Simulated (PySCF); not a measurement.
**Excited-state calculation, with input and output: C$_{2}$H$_{11}$NSi$_{3}$**

System: C$_{2}$H$_{11}$NSi$_{3}$.
Method: TDA PBE0/def2-SVPD, vertical, IEF-PCM cyclohexane (non-equilibrium linear response), core orbitals frozen in the response (PySCF 2.14.0).

The geometry comes from this level: GFN2-xTB. It belongs to a series of runs on one base structure; here: solvent cyclohexane; PBE0/def2-SVPD; 25 states, TDA.

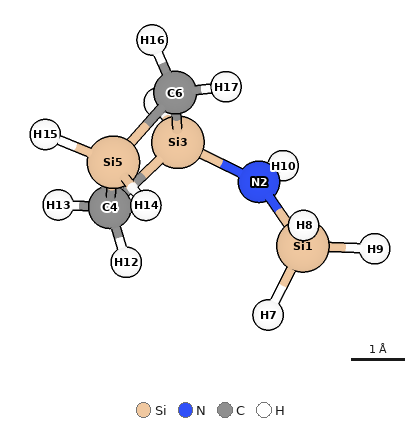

Fig. 1: The structure (ball-and-stick view, seen at a tilt; atoms are numbered from 1 in the order of the input). Bond lengths as drawn: C–H 1.09 Å, C–Si 1.92 Å, H–N 1.00 Å, H–Si 1.46 to 1.47 Å and N–Si 1.73 Å.

### Input
```
{"job": {"kind": "uv", "xc": "PBE0", "basis": "def2-SVPD", "solvent": "cyclohexane", "nstates": 25, "ntriplets": 0, "tda": true}, "charge": 0, "multiplicity": 1}
Si     2.315679    -0.608288     0.878249
N      1.639592     0.587295    -0.172196
Si    -0.024781     0.833601    -0.595320
C     -0.987137    -0.807057    -0.820523
Si    -2.010807    -0.494167     0.767593
C     -1.157022     1.215256     0.905900
H      2.292278    -1.931090     0.241466
H      1.545913    -0.650283     2.122417
H      3.698506    -0.188195     1.115106
H      2.293520     1.216624    -0.602603
H     -0.018132     1.794159    -1.703763
H     -0.371675    -1.701840    -0.800948
H     -1.582371    -0.856048    -1.728390
H     -1.711994    -1.411932     1.871217
H     -3.463040    -0.439145     0.562333
H     -1.829308     2.056092     0.756954
H     -0.636218     1.397049     1.842060
```

The first line tells a small driver script what to run in PySCF; the rest is the geometry in Å.

Hardware: 1 CPU thread, shared host.

Launched with:
```bash
OMP_NUM_THREADS=1 python <driver script> task.json out
```

### What the program printed
```
coarse grid: 14928 points
cycle   1  E = -1005.0051931263  dE =  3.171e-01  |g| = 5.985e-01  |ddm| = 5.224e+00
cycle   2  E = -1004.9322962150  dE =  7.290e-02  |g| = 7.898e-01  |ddm| = 1.620e+00
cycle   3  E = -1005.0912337474  dE = -1.589e-01  |g| = 6.754e-02  |ddm| = 9.422e-01
cycle   4  E = -1005.0921380219  dE = -9.043e-04  |g| = 3.542e-02  |ddm| = 1.389e-01
cycle   5  E = -1005.0924449469  dE = -3.069e-04  |g| = 7.078e-03  |ddm| = 4.720e-02
cycle   6  E = -1005.0924587019  dE = -1.375e-05  |g| = 1.434e-03  |ddm| = 1.384e-02
cycle   7  E = -1005.0924593176  dE = -6.157e-07  |g| = 1.505e-04  |ddm| = 3.246e-03
final grid: 128280 points
cycle   8  E = -1005.2140635133  dE = -1.962e-05  |g| = 7.111e-03  |ddm| = 7.950e-02
cycle   9  E = -1005.2140527638  dE =  1.075e-05  |g| = 9.700e-03  |ddm| = 1.841e-02
cycle  10  E = -1005.2140762409  dE = -2.348e-05  |g| = 5.273e-04  |ddm| = 1.061e-02
cycle  11  E = -1005.2140763040  dE = -6.318e-08  |g| = 1.817e-04  |ddm| = 9.228e-04
cycle  12  E = -1005.2140763117  dE = -7.652e-09  |g| = 5.045e-05  |ddm| = 3.093e-04
cycle  13  E = -1005.2140763125  dE = -7.558e-10  |g| = 9.844e-06  |ddm| = 1.113e-04
```

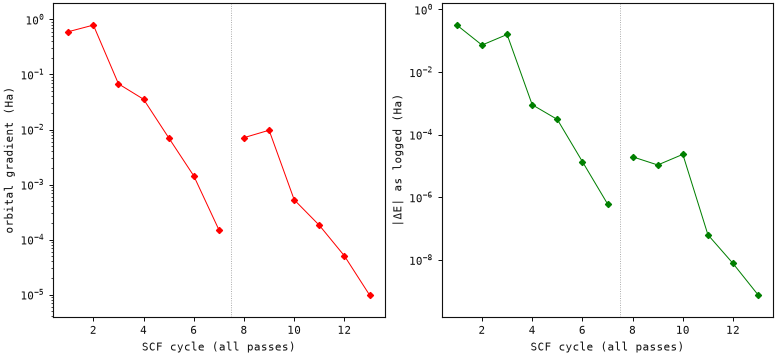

Fig. 2: Convergence of the self-consistent field: orbital gradient and size of the energy change against the SCF cycle. The dotted line marks the change from a coarse to the final integration grid. The first 7 cycles use a coarse grid, the final grid takes over at cycle 8, and the field converges after 13 cycles in all.

```
converged SCF energy = -1005.2140763125

Static polarisability (au): isotropic 120.296, principal 108.656 116.272 135.962

Singlet excitations
state   eV       nm        f      main configurations
  1   5.8674    211.3   0.00972   H->L 0.98
  2   6.3109    196.5   0.14422   H->L+1 0.96
  3   6.5470    189.4   0.00261   H->L+2 0.67, H->L+3 0.24
  4   6.6159    187.4   0.00563   H->L+3 0.68, H->L+2 0.26
  5   6.7183    184.5   0.01540   H-1->L+1 0.71, H-1->L 0.22
  6   6.7730    183.1   0.00387   H-1->L 0.69, H-1->L+1 0.21
  7   7.1147    174.3   0.00783   H->L+4 0.88
  8   7.1306    173.9   0.00504   H-2->L 0.89
  9   7.2639    170.7   0.00399   H-1->L+2 0.86
 10   7.3217    169.3   0.06285   H-2->L+1 0.91
 11   7.3733    168.2   0.01269   H->L+5 0.61, H->L+7 0.20
 12   7.4507    166.4   0.00115   H-3->L 0.32, H->L+6 0.20, H->L+7 0.17
 13   7.5828    163.5   0.01479   H-2->L+2 0.80
 14   7.6053    163.0   0.04520   H-1->L+3 0.86
 15   7.6318    162.5   0.01157   H-3->L 0.40, H->L+7 0.31
 16   7.6505    162.1   0.03392   H->L+6 0.60, H->L+7 0.19, H->L+5 0.13
 17   7.8279    158.4   0.04353   H->L+8 0.74, H-3->L 0.11
 18   7.9558    155.8   0.01006   H-2->L+3 0.77
 19   7.9633    155.7   0.06892   H-3->L+1 0.52, H-1->L+5 0.21
 20   8.0699    153.6   0.10475   H-1->L+5 0.49, H-3->L+1 0.30, H->L+9 0.10
 21   8.1168    152.8   0.03004   H-4->L+1 0.26, H->L+9 0.18, H-1->L+4 0.14
 22   8.1331    152.4   0.00929   H-4->L+1 0.52, H->L+9 0.12
 23   8.1543    152.0   0.02024   H-1->L+4 0.48, H->L+9 0.13, H->L+10 0.09
 24   8.1953    151.3   0.02837   H-3->L+2 0.50, H->L+9 0.18
 25   8.2491    150.3   0.03847   H->L+10 0.59, H->L+9 0.13
```

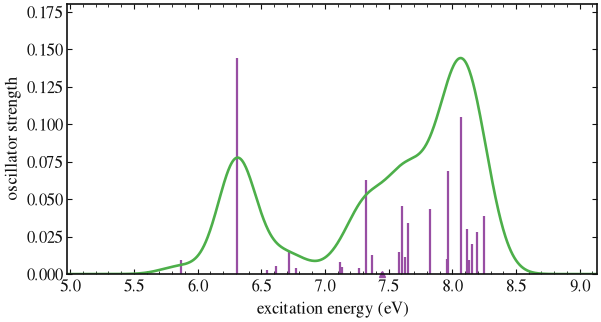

Fig. 3: Computed excitations as sticks (degenerate states added up, dark ones marked on the axis), with a Gaussian envelope of 0.35 eV full width at half maximum, scaled to the tallest. Of the 25 states the lowest lies at 5.87 eV (f = 0.010); the strongest line is at 6.31 eV, or 196 nm (f = 0.144).

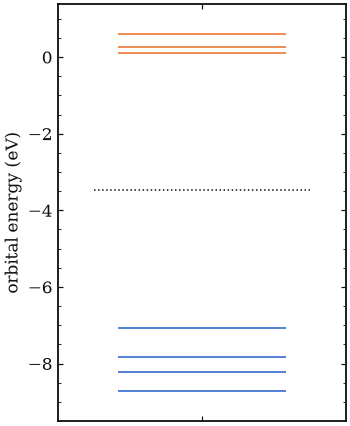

Fig. 4: Orbital energies near the frontier; the dotted line parts filled from empty levels, and levels within 0.02 eV of each other stand side by side. Highest filled −7.07 eV, lowest empty 0.10 eV, 7.17 eV apart.

### Results in brief

```csv
quantity,value
outcome,converged
total energy,−1005.214076 hartree
HOMO,−7.07 eV
LUMO,0.10 eV
dipole moment,1.08 D
mean polarisability,120.30 a.u.
lowest excitation,5.87 eV
wall time,39 s
peak memory,1 GiB
```

### Remarks

Settings chosen away from the usual ones: solvent cyclohexane; PBE0/def2-SVPD; 25 states, TDA.

Hardware used: one thread of Arm Neoverse V1. The machine was shared with other jobs.
